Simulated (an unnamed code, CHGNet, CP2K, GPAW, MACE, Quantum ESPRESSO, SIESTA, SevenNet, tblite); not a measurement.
# SIESTA on C(110) slab, H on the bottom face, stepped (108 atoms): settings against a plane-wave reference

Wanted: SIESTA inputs and outputs for C(110) slab, H on the bottom face, stepped (108 atoms), checked against a plane-wave reference.

Program: SIESTA 5.4.2. Level of theory: the method is named at each step. Results are calculated unless marked as measured.

**1. Set-up**

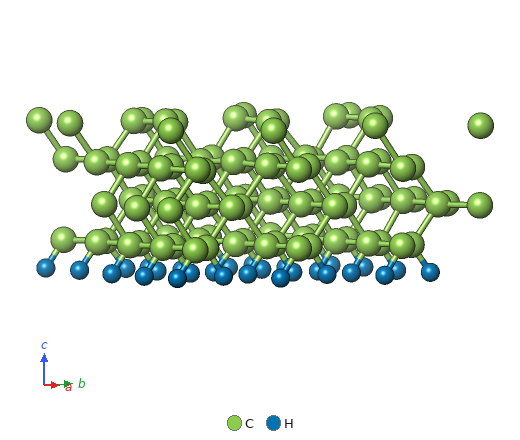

Start, viewed from the side, with the c axis up; carbon green, hydrogen blue. Bonds to atoms that aren't drawn are left out. Some periodic images of atoms are drawn too.

The cell holds 108 atoms: 84 C and 24 H. Cell: a = 10.089 Å, b = 10.701 Å, c = 14.673 Å, α = 90.0°, β = 90.0°, γ = 90.0°. It derives from C (diamond-structure). Diamond-structure C (a = 3.567 Å), (110) slab of 4 atomic planes, 4 x 3 surface cells, H on the broken bonds of the bottom face, 10 Å of vacuum; the top repeat layer removed from part of the cell (two steps); displaced by a Gaussian of 0.02 Å. Then every atom was moved at random, 0.03 Å r.m.s. a Cartesian component (hydrogen 0.6 of that). Regions: slab, 84 atoms (84 C); hydrogen, 24 atoms (24 H). Vacuum lies along c.

The yardstick, on the same geometry:

| Property | Result |
| --- | --- |
| method | Kohn-Sham DFT, PBE, SSSP efficiency 1.3.0 pseudopotentials, plane waves (Quantum ESPRESSO 7.5); sssp-pbe-1.3.0-efficiency, cutoffs 45/360 Ry, Γ point |
| r.m.s. force component | 1.589 eV/Å |
| longest force | 6.022 eV/Å |
| time | 2.8 min on 4 MPI ranks of Arm Neoverse V2, shared host |
| CPU time | 11 min |

**2. PBE, DZP, shift 0.01 Ry, mesh 300 Ry**

Method: Kohn-Sham DFT, PBE, PseudoDojo 0.4.1 norm-conserving pseudopotentials (converted to PSML), numerical atomic orbitals (DZP), diagonalisation.

The .psml files are PseudoDojo norm-conserving potentials that we converted to this format, checked against plane waves on the same files for H, C, O, Si, Ge and Ca alone.

File input.fdf:

```
SystemLabel cell
NumberOfAtoms 108
NumberOfSpecies 2
%block ChemicalSpeciesLabel
  1 6 C
  2 1 H
%endblock ChemicalSpeciesLabel
LatticeConstant 1.0 Ang
%block LatticeVectors
  10.08900 0.00000 0.00000
  0.00000 10.70100 0.00000
  0.00000 0.00000 14.67336
%endblock LatticeVectors
PAO.BasisSize DZP
PAO.EnergyShift 0.01 Ry
XC.Functional GGA
XC.Authors PBE
MeshCutoff 300 Ry
%block kgrid_Monkhorst_Pack
  1 0 0 0.0
  0 1 0 0.0
  0 0 1 0.0
%endblock kgrid_Monkhorst_Pack
SolutionMethod diagon
OccupationFunction FD
ElectronicTemperature 580 K
SCF.Mixer.Method Pulay
SCF.Mixer.Weight 0.05
SCF.Mixer.History 8
SCF.Mix Hamiltonian
MaxSCFIterations 300
SCF.DM.Tolerance 1e-04
SCF.H.Tolerance 1.0e-3 eV
WriteForces T
Write.HirshfeldPop T
Write.VoronoiPop T
Write.DM F
Write.H F
XML.Write F
AtomicCoordinatesFormat Fractional
%block AtomicCoordinatesAndAtomicSpecies
  0.87196 0.17091 0.40237 1
  0.00066 0.08152 0.40105 1
  0.99597 0.00215 0.48753 1
  0.87532 0.25287 0.48788 1
  0.87272 0.16135 0.56791 1
  0.00163 0.08844 0.57409 1
  0.99982 0.00315 0.65860 1
  0.12378 0.16504 0.40056 1
  0.25032 0.08581 0.40153 1
  0.25101 0.99466 0.48830 1
  0.11981 0.25120 0.48711 1
  0.12586 0.16956 0.57557 1
  0.24421 0.08501 0.57315 1
  0.24711 0.99733 0.65787 1
  0.12572 0.25507 0.65733 1
  0.87714 0.50170 0.40278 1
  0.00106 0.41530 0.40157 1
  0.00506 0.33491 0.48962 1
  0.87325 0.58572 0.48732 1
  0.87010 0.50004 0.57397 1
  0.99681 0.41728 0.57054 1
  0.99890 0.33531 0.65514 1
  0.37724 0.16593 0.40100 1
  0.49848 0.08410 0.40087 1
  0.49887 0.00121 0.48949 1
  0.37198 0.25320 0.48627 1
  0.37454 0.16805 0.57273 1
  0.49726 0.07937 0.57234 1
  0.37365 0.25228 0.66164 1
  0.12386 0.49780 0.40360 1
  0.24842 0.41324 0.40102 1
  0.24767 0.33643 0.48759 1
  0.12476 0.58727 0.48645 1
  0.13189 0.50428 0.57583 1
  0.25069 0.41743 0.57144 1
  0.25119 0.33451 0.65704 1
  0.12491 0.58445 0.65965 1
  0.87344 0.83341 0.40202 1
  0.99751 0.75030 0.40340 1
  0.00414 0.66690 0.48675 1
  0.87613 0.91776 0.48814 1
  0.87428 0.83438 0.56890 1
  0.99752 0.75315 0.56903 1
  0.99840 0.66340 0.66224 1
  0.62577 0.16876 0.40049 1
  0.74973 0.08305 0.40107 1
  0.74858 0.00034 0.48645 1
  0.62613 0.24904 0.48464 1
  0.62734 0.16288 0.57180 1
  0.74965 0.07656 0.57128 1
  0.37442 0.50248 0.40191 1
  0.50263 0.42252 0.39981 1
  0.49802 0.33320 0.48671 1
  0.38082 0.58710 0.48639 1
  0.37989 0.50100 0.57599 1
  0.49785 0.41869 0.57570 1
[... 48 atom lines left out ...]
  0.37360 0.89176 0.34221 2
  0.49842 0.69224 0.33854 2
  0.62335 0.89152 0.34081 2
  0.75033 0.69184 0.34051 2
%endblock AtomicCoordinatesAndAtomicSpecies
```

The run is started by

```console
$ OMP_NUM_THREADS=1 mpirun -np 2 siesta < input.fdf > output.txt
```

The program printed:

```text
Version         : 5.4.2
reinit: System Name:
reinit: System Label: cell
initatom: Reading input for the pseudopotentials and atomic orbitals ----------
Species number:   1 Atomic number:    6 Label: C
Species number:   2 Atomic number:    1 Label: H
Ground state valence configuration (from tables):   2s02  2p02  3d00  4f00
Ground state valence configuration (from tables):   1s01  2p00  3d00  4f00
---- Processing specs for species: C
GGA--PBE XC_GGA_X_PBE--XC_GGA_C_PBE pb
---- Processing specs for species: H
GGA--PBE XC_GGA_X_PBE--XC_GGA_C_PBE pb
C pseudopotential only contains V_ls up to l=1 -- lmxkb reset.
H pseudopotential only contains V_ls up to l=1 -- lmxkb reset.
Using PAO.SplitTailNorm
%block ChemicalSpeciesLabel
    1    6 C                       # Species index, atomic number, species label
    2    1 H                       # Species index, atomic number, species label
%endblock ChemicalSpeciesLabel
%block PAO.Basis                 # Define Basis set
C                     2                    # Species label, number of l-shells
 n=2   0   2                         # n, l, Nzeta
   4.484      3.048
   1.000      1.000
 n=2   1   2 P   1                   # n, l, Nzeta, Polarization, NzetaPol
   5.436      3.692
   1.000      1.000
H                     1                    # Species label, number of l-shells
 n=1   0   2 P   1                   # n, l, Nzeta, Polarization, NzetaPol
   5.233      3.529
   1.000      1.000
%endblock PAO.Basis
coor:   Atomic-coordinates input format  =     Fractional
siesta: System type = slab
initatomlists: Number of atoms, orbitals, and projectors:    108  1212   792
siesta: ******************** Simulation parameters ****************************
Total number of electrons:   360.000000
Total ionic charge:   360.000000
 Kpoints in:            1 . Kpoints trimmed:            1
siesta: k-grid: Number of k-points = 1
siesta: k-points from Monkhorst-Pack grid
siesta: k-cutoff (effective) =     5.045 Ang
siesta: k-point supercell and displacements
siesta: k-grid:     1     0     0      0.000
siesta: k-grid:     0     1     0      0.000
siesta: k-grid:     0     0     1      0.000
                     ====================================
                        Single-point calculation
                     ====================================
outcell: Unit cell vectors (Ang):
       10.089000    0.000000    0.000000
        0.000000   10.701000    0.000000
        0.000000    0.000000   14.673360
outcell: Cell vector modules (Ang)   :   10.089000   10.701000   14.673360
outcell: Cell angles (23,13,12) (deg):     90.0000     90.0000     90.0000
outcell: Cell volume (Ang**3)        :   1584.1710
Gamma-point calculation with multiply-connected orbital pairs
Folding of H and S implicitly performed
Gamma-point calculation with multiply-connected orbital pairs
Folding of H and S implicitly performed
new_DM -- step:     1
Initializing Density Matrix...
Attempting to read DM from file... Failed...
DM filled with atomic data:
InitMesh: MESH = 108 x 120 x 160 = 2073600
InitMesh: Mesh cutoff (required, used) =   300.000   316.704 Ry
stepf: Fermi-Dirac step function
        iscf     Eharris(eV)        E_KS(eV)     FreeEng(eV)     dDmax    Ef(eV) dHmax(eV)
   scf:    1   -13927.624334   -14059.583640   -14059.759039  1.870493 -5.472633  8.337976
   scf:    2   -14065.842938   -14064.403124   -14064.614807  0.101548 -5.386306  3.527007
   scf:    3   -14067.008921   -14065.835405   -14066.051299  0.045903 -5.266217  2.708805
   scf:    4   -14069.205417   -14067.930766   -14068.155071  0.061224 -4.932363  2.386918
   scf:    5   -14069.228481   -14068.895581   -14069.112492  0.045770 -4.540773  1.716253
   scf:    6   -14069.590790   -14069.306077   -14069.521367  0.029396 -4.420893  0.912254
[...]
scf:   20   -14069.705451   -14069.705453   -14069.924285  0.000115 -4.310010  0.001952
   scf:   21   -14069.705454   -14069.705454   -14069.924290  0.000164 -4.310193  0.001255
   scf:   22   -14069.705458   -14069.705456   -14069.924292  0.000084 -4.310342  0.000715
SCF Convergence by DM+H criterion
max |DM_out - DM_in|         :     0.0000841767
max |H_out - H_in|      (eV) :     0.0007150694
SCF cycle converged after 22 iterations
Using DM_out to compute the final energy and forces
siesta: E_KS(eV) =           -14069.7055
siesta: E_KS - E_eggbox =    -14069.7055
siesta: Atomic forces (eV/Ang):
     1    1.467961   -3.217540    0.025797
     2   -1.182069    2.984275    1.171328
     3    2.393446   -0.947595   -0.399862
     4   -0.063020   -0.587647    0.220845
     5    0.825287    0.069596    0.427146
     6   -2.210095   -0.527175    1.219543
[...]
106   -0.121940    0.041708   -0.084600
   107    0.082349    1.033621   -1.642626
   108    0.012525   -0.321161   -0.614988
----------------------------------------
   Tot    0.007624   -0.003930    0.022818
----------------------------------------
   Max    5.518935
   Res    1.633622    sqrt( Sum f_i^2 / 3N )
----------------------------------------
   Max    5.518935    constrained
Stress tensor Voigt[x,y,z,yz,xz,xy] (kbar):        0.02      -22.54       -7.49       -7.15        0.48        1.96
(Free)E + p*V (eV/cell)   -14060.0323
Target enthalpy (eV/cell)   -14069.9243
siesta: Program's energy decomposition (eV):
siesta: Ebs     =     -4703.491758
siesta: Eions   =     24444.306395
siesta: Ena     =      6593.284818
siesta: Ekin    =      9704.895885
siesta: Enl     =      -528.696285
siesta: DEna    =      -312.910844
siesta: DUscf   =        28.582276
siesta: Ex      =     -4653.706115
siesta: Ec      =      -456.848796
siesta: Exc     =     -5110.554912
siesta: Eharris =    -14069.705458
siesta: Etot    =    -14069.705456
siesta: FreeEng =    -14069.924292
siesta: Final energy (eV):
siesta:  Band Struct. =   -4703.491758
siesta:       Kinetic =    9704.895885
siesta:       Hartree =   58448.853783
siesta:         Exch. =   -4653.706115
siesta:         Corr. =    -456.848796
siesta:   Exch.-corr. =   -5110.554912
siesta:  Ion-electron = -125664.919339
siesta:       Ion-ion =   48552.019127
siesta:         Total =  -14069.705456
siesta:         Fermi =      -4.310342
siesta: Stress tensor (static) (eV/Ang**3):
siesta:     0.000012    0.001226    0.000302
siesta:     0.001226   -0.014070   -0.004465
siesta:     0.000302   -0.004465   -0.004675
siesta: Cell volume =       1584.171000 Ang**3
siesta: Pressure (static):
siesta:                Solid            Molecule  Units
siesta:           0.00006801         -0.00035846  Ry/Bohr**3
siesta:           0.00624425         -0.03291236  eV/Ang**3
siesta:          10.00439164        -52.73141728  kBar
    Orbital volume contribution        =          38.040951 eV
    (Free)E + p_basis*V_orbitals       =      -14031.883341 eV
    (Free)Eharris+ p_basis*V_orbitals  =      -14031.883342 eV
siesta: Electric dipole (a.u.)  =   -0.000000   -0.000000   -5.924272
siesta: Electric dipole (Debye) =   -0.000000   -0.000000  -15.057997
Hirshfeld Atomic Populations:
Atom #   charge [q] valence [e]  Species
     1    -0.015997    4.015997  C
     2    -0.019537    4.019537  C
     3     0.021603    3.978397  C
     4     0.009208    3.990792  C
     5    -0.007976    4.007976  C
     6     0.006656    3.993344  C
[...]
85     0.013033    0.986967  H
    86     0.017379    0.982621  H
    87     0.016232    0.983768  H
    88     0.013029    0.986971  H
    89     0.014989    0.985011  H
    90     0.020520    0.979480  H
[...]
--------------------
 Total    -0.000018
Voronoi Atomic Populations:
Atom #   charge [q] valence [e]  Species
[...]
82     0.022730    3.977270  C
    83    -0.016297    4.016297  C
    84    -0.032648    4.032648  C
[...]
106     0.003620    0.996380  H
   107     0.009940    0.990060  H
   108     0.012106    0.987894  H
--------------------
 Total    -0.000018
```

Hardware: 2 MPI ranks of Arm Neoverse V2, shared host.

Banners, paths, timers and routine set-up lines are dropped from the logs unmarked, and long logs keep their key lines alone; longer cuts are marked.

Numbers from this run, and their distance from the reference:

```yaml
r_m_s_force_component: 1.634 eV/Å
r_m_s_difference_of_force_components: 221.4 meV/Å
longest_difference_of_force_vectors: 687.8 meV/Å
force_difference_over_r_m_s_force: 13.93 %
slope_of_forces_against_the_reference_s: 1.019
correlation_of_force_components: 0.9909
```

Length of the force difference by element (eV/Å):

```
element  atoms  mean  most
      C     84  0.29  0.59
      H     24  0.55  0.69
```

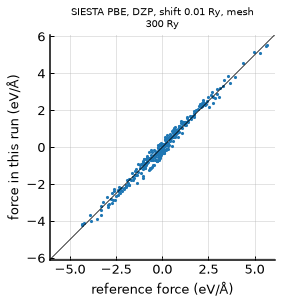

Force components against those of the reference; the line marks equality.

The surroundings of C50, which has 3 bonded neighbours where the commonest count for C is 4, nearest first, numbered as they follow in the input and with coordinates relative to it.

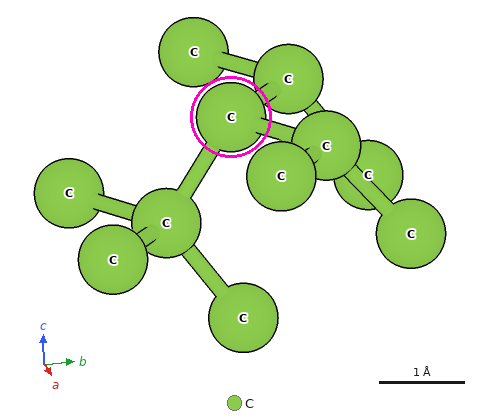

The atoms of the table, within 2.6 Å (arrows a, b, c point along x, y, z); some may hide others; the central atom is ringed.

```
atom      x      y      z  distance (Å)  bonds  Hirshfeld charge (e)     Fx     Fy  Fz (eV/Å)
 C50   0.00   0.00   0.00          0.00      3                 -0.03  -0.31   5.47       0.56
 C47  -0.01  -0.82  -1.24          1.49      4                  0.02  -0.39  -2.88       0.57
  C5   1.24   0.91  -0.05          1.54      3                 -0.01   0.83   0.07       0.43
 C49  -1.23   0.92   0.01          1.54      3                  0.00  -0.50  -4.15      -0.57
 C41   1.28  -1.70  -1.22          2.45      4                  0.01  -1.78   0.86      -0.69
 C82  -1.32  -1.74  -1.20          2.49      4                  0.02   2.26   2.18      -0.53
 C46   0.00   0.07  -2.50          2.50      4                 -0.01  -0.36   2.40       0.61
  C6   2.54   0.13   0.04          2.55      4                  0.01  -2.21  -0.53       1.22
 C28  -2.55   0.03   0.02          2.55      3                 -0.04  -0.14   2.90       0.67
 C48  -1.25   1.85  -1.27          2.56      4                  0.02  -0.66   1.62       2.53
  C4   1.27   1.89  -1.22          2.58      4                  0.01  -0.06  -0.59       0.22
```

Forces lie 14 % from the reference's.

**3. PBE, DZP, shift 0.01 Ry, mesh 150 Ry**

Method: Kohn-Sham DFT, PBE, PseudoDojo 0.4.1 norm-conserving pseudopotentials (converted to PSML), numerical atomic orbitals (DZP), diagonalisation.

input.fdf: that of step 2 with these lines changed.

```diff
@@ -17,3 +17,3 @@
 XC.Authors PBE
-MeshCutoff 300 Ry
+MeshCutoff 150 Ry
 %block kgrid_Monkhorst_Pack
```

The program printed:

```text
Version         : 5.4.2
reinit: System Name:
reinit: System Label: cell
initatom: Reading input for the pseudopotentials and atomic orbitals ----------
Species number:   1 Atomic number:    6 Label: C
Species number:   2 Atomic number:    1 Label: H
Ground state valence configuration (from tables):   2s02  2p02  3d00  4f00
[... lines left out ...]
SCF Convergence by DM+H criterion
[... lines left out ...]
SCF cycle converged after 22 iterations
[... lines left out ...]
   Max    5.519950
[... lines left out ...]
   Max    5.519950    constrained
Stress tensor Voigt[x,y,z,yz,xz,xy] (kbar):        0.04      -22.54       -7.52       -7.16        0.49        1.96
[... lines left out ...]
siesta: FreeEng =    -14069.913185
[... lines left out ...]
siesta:         Fermi =      -4.310189
[... lines left out ...]
siesta:          10.00455481        -52.79472189  kBar
    Orbital volume contribution        =          38.040951 eV
    (Free)E + p_basis*V_orbitals       =      -14031.872234 eV
    (Free)Eharris+ p_basis*V_orbitals  =      -14031.872235 eV
siesta: Electric dipole (a.u.)  =   -0.000000   -0.000000   -5.924978
siesta: Electric dipole (Debye) =   -0.000000   -0.000000  -15.059792
Hirshfeld Atomic Populations:
Atom #   charge [q] valence [e]  Species
     1    -0.015985    4.015985  C
     2    -0.019520    4.019520  C
     3     0.021607    3.978393  C
[...]
85     0.013021    0.986979  H
    86     0.017364    0.982636  H
    87     0.016235    0.983765  H
[...]
--------------------
 Total    -0.000055
Voronoi Atomic Populations:
Atom #   charge [q] valence [e]  Species
[...]
83    -0.017024    4.017024  C
    84    -0.031356    4.031356  C
[...]
107     0.011577    0.988423  H
   108     0.014155    0.985845  H
--------------------
 Total    -0.000054
```

Numbers from this run, and their distance from the reference:

* r.m.s. force component: 1.634 eV/Å
* r.m.s. difference of force components: 221.9 meV/Å
* longest difference of force vectors: 701.9 meV/Å
* force difference over r.m.s. force: 13.96 %
* slope of forces against the reference's: 1.019
* correlation of force components: 0.9909
* energy less the same-level run's: 0.1028 meV/atom
* r.m.s. force difference from the same-level run: 3.247 meV/Å

This is a coarse setting, run to see what it loses.

Against the first run (14 %), the force difference from the reference is 14 %: the change moves forces by 3.2 meV/Å r.m.s., so most of the difference comes from elsewhere.

[end of part 1 of 2]

[Also dropped from logs without a mark: logging warnings of Python, and SIESTA's first energy breakdown and zero terms.]

[Logs are printed without paths, hosts, clocks, repeated set-up lines and the standing remarks that a program may print on its own settings, such as how far it seeks lower states.]

[Hosts, paths, dates, database ids (printed as entryN), source tags and the programs' standing remarks are cut or masked in the printed files.]
